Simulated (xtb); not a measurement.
## Run report: C4H6CuN, geometry relaxation (part 1 of 4)

The run: geometry relaxation of C4H6CuN (Cu(CNMe)(vinyl)), SMILES C=[CH][Cu]<-[C-]#[N+]C. Method and program: GFN2-xTB (xtb 6.7.1).

The geometry comes from this level: GFN2-xTB.

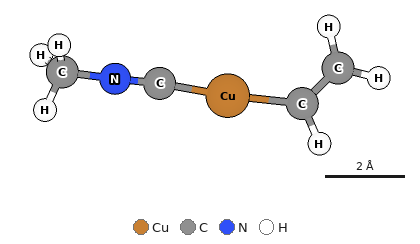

Figure 1. The structure as given in the input (ball-and-stick view, seen at a tilt). Sticks mark near contacts.

## Input (input.xyz)
```
12

Cu    -0.072850    -0.285330    -0.806710
C     -0.063700    -0.214290     0.992170
N     -0.078440    -0.250910     2.157930
C     -0.087520    -0.260640     3.545430
H     -0.365220    -1.255460     3.899210
H     -0.811070     0.470600     3.911080
H      0.906600    -0.006670     3.918320
C     -0.045630    -0.229540    -2.761600
C      0.222940     0.768750    -3.604140
H     -0.289800    -1.158880    -3.305460
H      0.484380     1.762190    -3.262210
H      0.200310     0.660180    -4.684010
```

Run on 1 thread of Intel Xeon @ 2.50GHz (Skylake/Cascade Lake), 128 GiB of memory available, shared host.

Command:
```bash
xtb input.xyz --ohess vtight --gfn 2 | tee input.out
```

## What the program printed
```
* xtb version 6.7.1
   ID    Z sym.   atoms
    1   29 Cu     1
    2    6 C      2, 4, 8, 9
    3    7 N      3
    4    1 H      5-7, 10-12

           -------------------------------------------------
          |                Calculation Setup                |
           -------------------------------------------------

          program call               : xtb input.xyz --ohess vtight --gfn 2
          coordinate file            : input.xyz
          omp threads                :                     1

           -------------------------------------------------
          |                 G F N 2 - x T B                 |
           -------------------------------------------------

      * Hamiltonian:
        H0-scaling (s, p, d)           1.850000    2.230000    2.230000
        zeta-weighting                 0.500000
      * Dispersion:
        s8                             2.700000
        a1                             0.520000
        a2                             5.000000
        s9                             5.000000
      * Repulsion:
        kExp                           1.500000    1.000000
        rExp                           1.000000
      * Coulomb:
        alpha                          2.000000
        third order                    shell-resolved
        anisotropic                    true
        a3                             3.000000
        a5                             4.000000
        cn-shift                       1.200000
        cn-exp                         4.000000
        max-rad                        5.000000

          ...................................................
          :                      SETUP                      :
          :.................................................:
          :  # basis functions                  36          :
          :  # atomic orbitals                  35          :
          :  # shells                           19          :
          :  # electrons                        38          :
          :  max. iterations                   250          :
          :  Hamiltonian                  GFN2-xTB          :
          :  restarted?                      false          :
          :  GBSA solvation                  false          :
          :  PC potential                    false          :
          :  electronic temp.          300.0000000     K    :
          :  accuracy                    1.0000000          :
          :  -> integral cutoff          0.2500000E+02      :
          :  -> integral neglect         0.1000000E-07      :
          :  -> SCF convergence          0.1000000E-05 Eh   :
          :  -> wf. convergence          0.1000000E-03 e    :
          :  Broyden damping             0.4000000          :
          :  net charge                          0          :
          :  unpaired electrons                  0          :
          ...................................................

 iter      E             dE          RMSdq      gap      omega  full diag
   1    -18.4614766 -0.184615E+02  0.860E+00    4.83       0.0  T
   2    -18.5255508 -0.640742E-01  0.635E+00    2.79       1.0  T
   3    -18.5372337 -0.116829E-01  0.372E+00    1.72       1.0  T
   4    -18.5986634 -0.614297E-01  0.176E+00    1.53       1.0  T
   5    -18.6021370 -0.347359E-02  0.111E+00    1.84       1.0  T
   6    -18.5852769  0.168601E-01  0.131E+00    1.16       1.0  T
   7    -18.6026266 -0.173497E-01  0.310E-01    1.83       1.0  T
   8    -18.6036532 -0.102663E-02  0.147E-01    1.72       1.0  T
   9    -18.6036516  0.166345E-05  0.117E-01    1.64       1.0  T
  10    -18.6037432 -0.916761E-04  0.502E-02    1.66       1.0  T
  11    -18.6037628 -0.195390E-04  0.213E-02    1.68       1.4  T
  12    -18.6037666 -0.379820E-05  0.273E-03    1.69      10.6  T
  13    -18.6037666 -0.262365E-07  0.120E-03    1.69      24.0  T
  14    -18.6037666 -0.413647E-08  0.444E-04    1.69      65.1  T
  15    -18.6037666 -0.158454E-08  0.114E-04    1.69     253.7  T

   *** convergence criteria satisfied after 15 iterations ***

         #    Occupation            Energy/Eh            Energy/eV
      -------------------------------------------------------------
         1        2.0000           -0.7080210             -19.2662
       ...           ...                  ...                  ...
        13        2.0000           -0.3684479             -10.0260
        14        2.0000           -0.3682926             -10.0218
        15        2.0000           -0.3594238              -9.7804
        16        2.0000           -0.3514139              -9.5625
        17        2.0000           -0.3313346              -9.0161
        18        2.0000           -0.3312676              -9.0143
        19        2.0000           -0.3241357              -8.8202 (HOMO)
        20                         -0.2621440              -7.1333 (LUMO)
        21                         -0.2611997              -7.1076
        22                         -0.1591898              -4.3318
        23                         -0.0164317              -0.4471
        24                          0.0015908               0.0433
       ...                                ...                  ...
        35                          1.0942267              29.7754
      -------------------------------------------------------------
                  HL-Gap            0.0619918 Eh            1.6869 eV
             Fermi-level           -0.2933500 Eh           -7.9825 eV

 SCC (total)                   0 d,  0 h,  0 min,  0.011 sec
 SCC setup                      ...        0 min,  0.000 sec (  0.984%)
 Dispersion                     ...        0 min,  0.000 sec (  0.597%)
 classical contributions        ...        0 min,  0.000 sec (  0.208%)
 integral evaluation            ...        0 min,  0.001 sec ( 10.321%)
 iterations                     ...        0 min,  0.007 sec ( 63.699%)
 molecular gradient             ...        0 min,  0.003 sec ( 23.148%)
 printout                       ...        0 min,  0.000 sec (  0.937%)

         :::::::::::::::::::::::::::::::::::::::::::::::::::::
         ::                     SUMMARY                     ::
         :::::::::::::::::::::::::::::::::::::::::::::::::::::
         :: total energy             -18.334348939848 Eh    ::
         :: gradient norm              0.000470800054 Eh/a0 ::
         :: HOMO-LUMO gap              1.686881548735 eV    ::
         ::.................................................::
         :: SCC energy               -18.603811657778 Eh    ::
         :: -> isotropic ES            0.009387662735 Eh    ::
         :: -> anisotropic ES          0.002192994341 Eh    ::
         :: -> anisotropic XC         -0.012274193062 Eh    ::
         :: -> dispersion             -0.005886320037 Eh    ::
         :: repulsion energy           0.269462717930 Eh    ::
         :: add. restraining           0.000000000000 Eh    ::
         :: total charge              -0.000000000000 e     ::
         :::::::::::::::::::::::::::::::::::::::::::::::::::::

      -----------------------------------------------------------
     |                   =====================                   |
     |                        A N C O P T                        |
     |                   =====================                   |
     |               Approximate Normal Coordinate               |
     |                Rational Function Optimizer                |
      -----------------------------------------------------------
      -----------------------------------------------------------
     |                   =====================                   |
     |                        A N C O P T                        |
     |                   =====================                   |
     |               Approximate Normal Coordinate               |
     |                Rational Function Optimizer                |
      -----------------------------------------------------------

          ...................................................
          :                      SETUP                      :
          :.................................................:
          :   optimization level         verytight          :
          :   max. optcycles                   240          :
          :   ANC micro-cycles                  20          :
          :   degrees of freedom                30          :
          :.................................................:
          :   RF solver                   davidson          :
          :   write xtbopt.log                true          :
          :   linear?                        false          :
          :   energy convergence         0.1000000E-06 Eh   :
          :   grad. convergence          0.2000000E-03 Eh/α :
          :   maxmium RF displ.          1.0000000          :
          :   Hlow (freq-cutoff)         0.1000000E-01      :
          :   Hmax (freq-cutoff)         5.0000000          :
          :   S6 in model hess.         20.0000000          :
          ...................................................

generating ANC from exact Hessian ...
Using Lindh-Hessian (1995)
 Shifting diagonal of input Hessian by    1.0508191041937736E-002
 Lowest  eigenvalues of input Hessian
    0.010000    0.000000    0.000000    0.000000    0.000000    0.000000
    0.000000    0.011083    0.011950    0.012734    0.016524    0.019452
    0.028509    0.031450    0.048625    0.062591    0.064656    0.094380
 Highest eigenvalues
    1.124071    1.239462    1.241318    1.323490    1.791484    2.722119

........................................................................
.............................. CYCLE    1 ..............................
........................................................................

 iter      E             dE          RMSdq      gap      omega  full diag
   1    -18.6037666 -0.186038E+02  0.541E-05    1.69       0.0  T
   2    -18.6037666 -0.460432E-11  0.417E-05    1.69     692.9  T
   3    -18.6037666 -0.106084E-10  0.257E-05    1.69    1121.7  T
     SCC iter.                  ...        0 min,  0.002 sec
     gradient                   ...        0 min,  0.003 sec
 * total energy  :   -18.3343489 Eh     change       -0.1155342E-10 Eh
   gradient norm :     0.0004707 Eh/α   predicted     0.0000000E+00 (-100.00%)
   displ. norm   :     0.0140569 α      lambda       -0.1694450E-05
   maximum displ.:     0.0127540 α      in ANC's #4, #8, #10, ...

........................................................................
.............................. CYCLE    2 ..............................
........................................................................

 iter      E             dE          RMSdq      gap      omega  full diag
   1    -18.6036482 -0.186036E+02  0.172E-02    1.69       0.0  T
   2    -18.6036483 -0.542984E-07  0.120E-02    1.69       2.4  T
   3    -18.6036482  0.763039E-07  0.511E-03    1.69       5.6  T
   4    -18.6036483 -0.136558E-06  0.302E-03    1.69       9.6  T
   5    -18.6036483  0.560786E-08  0.182E-03    1.69      15.9  T
   6    -18.6036484 -0.200985E-07  0.322E-04    1.69      89.5  T
   7    -18.6036484  0.370655E-10  0.190E-04    1.69     151.8  T
     SCC iter.                  ...        0 min,  0.003 sec
     gradient                   ...        0 min,  0.003 sec
 * total energy  :   -18.3343499 Eh     change       -0.9763216E-06 Eh
   gradient norm :     0.0004206 Eh/α   predicted    -0.8460642E-06 ( -13.34%)
   displ. norm   :     0.0165811 α      lambda       -0.1961989E-05
   maximum displ.:     0.0159965 α      in ANC's #4, #8, #11, ...

........................................................................
.............................. CYCLE    3 ..............................
........................................................................

 iter      E             dE          RMSdq      gap      omega  full diag
   1    -18.6035550 -0.186036E+02  0.121E-02    1.69       0.0  T
   2    -18.6035550 -0.222593E-07  0.769E-03    1.69       3.8  T
   3    -18.6035550  0.606721E-07  0.346E-03    1.69       8.3  T
   4    -18.6035551 -0.819359E-07  0.183E-03    1.69      15.8  T
   5    -18.6035551  0.262604E-08  0.130E-03    1.69      22.2  T
   6    -18.6035551 -0.696540E-08  0.217E-04    1.69     133.2  T
   7    -18.6035551  0.245386E-10  0.119E-04    1.69     242.9  T
     SCC iter.                  ...        0 min,  0.003 sec
     gradient                   ...        0 min,  0.003 sec
 * total energy  :   -18.3343520 Eh     change       -0.2098576E-05 Eh
   gradient norm :     0.0004520 Eh/α   predicted    -0.9816767E-06 ( -53.22%)
   displ. norm   :     0.0187569 α      lambda       -0.1765879E-05
   maximum displ.:     0.0178982 α      in ANC's #4, #10, #5, ...

........................................................................
.............................. CYCLE    4 ..............................
........................................................................

 iter      E             dE          RMSdq      gap      omega  full diag
   1    -18.6036863 -0.186037E+02  0.140E-02    1.69       0.0  T
   2    -18.6036864 -0.205978E-07  0.846E-03    1.69       3.4  T
   3    -18.6036864 -0.639446E-08  0.188E-03    1.69      15.3  T
   4    -18.6036864 -0.509079E-08  0.143E-03    1.69      20.1  T
   5    -18.6036864 -0.184468E-08  0.490E-04    1.69      58.9  T
   6    -18.6036864 -0.150437E-08  0.221E-04    1.69     130.8  T
     SCC iter.                  ...        0 min,  0.003 sec
     gradient                   ...        0 min,  0.003 sec
 * total energy  :   -18.3343533 Eh     change       -0.1302369E-05 Eh
   gradient norm :     0.0005101 Eh/α   predicted    -0.8840123E-06 ( -32.12%)
   displ. norm   :     0.0163201 α      lambda       -0.1681428E-05
   maximum displ.:     0.0154028 α      in ANC's #4, #6, #7, ...

........................................................................
.............................. CYCLE    5 ..............................
........................................................................

 iter      E             dE          RMSdq      gap      omega  full diag
   1    -18.6038667 -0.186039E+02  0.128E-02    1.69       0.0  T
   2    -18.6038667 -0.273088E-07  0.832E-03    1.69       3.5  T
   3    -18.6038667  0.244295E-08  0.281E-03    1.69      10.3  T
   4    -18.6038667 -0.233109E-07  0.208E-03    1.69      13.9  T
   5    -18.6038667 -0.276171E-08  0.643E-04    1.69      44.9  T
   6    -18.6038667 -0.337126E-08  0.269E-04    1.69     107.4  T
     SCC iter.                  ...        0 min,  0.003 sec
     gradient                   ...        0 min,  0.003 sec
 * total energy  :   -18.3343551 Eh     change       -0.1741644E-05 Eh
   gradient norm :     0.0004080 Eh/α   predicted    -0.8415789E-06 ( -51.68%)
   displ. norm   :     0.0199011 α      lambda       -0.1539619E-05
   maximum displ.:     0.0182888 α      in ANC's #4, #7, #5, ...

........................................................................
.............................. CYCLE    6 ..............................
........................................................................

 iter      E             dE          RMSdq      gap      omega  full diag
   1    -18.6037940 -0.186038E+02  0.190E-02    1.69       0.0  T
   2    -18.6037941 -0.564249E-07  0.122E-02    1.69       2.4  T
   3    -18.6037940  0.520735E-07  0.497E-03    1.69       5.8  T
   4    -18.6037941 -0.103316E-06  0.312E-03    1.69       9.3  T
   5    -18.6037941 -0.407818E-08  0.945E-04    1.69      30.5  T
   6    -18.6037941 -0.665426E-08  0.370E-04    1.69      78.1  T
     SCC iter.                  ...        0 min,  0.003 sec
     gradient                   ...        0 min,  0.003 sec
 * total energy  :   -18.3343569 Eh     change       -0.1864186E-05 Eh
   gradient norm :     0.0002436 Eh/α   predicted    -0.7695087E-06 ( -58.72%)
   displ. norm   :     0.0253091 α      lambda       -0.1527811E-05
   maximum displ.:     0.0233688 α      in ANC's #4, #7, #17, ...

........................................................................
.............................. CYCLE    7 ..............................
........................................................................
```

The xtb run behind this (12 atoms in its input) needed 0.7 s (wall time) on one thread of Intel Xeon Platinum 8259CL (Skylake/Cascade Lake). The machine was shared with other jobs, which can slow a run.
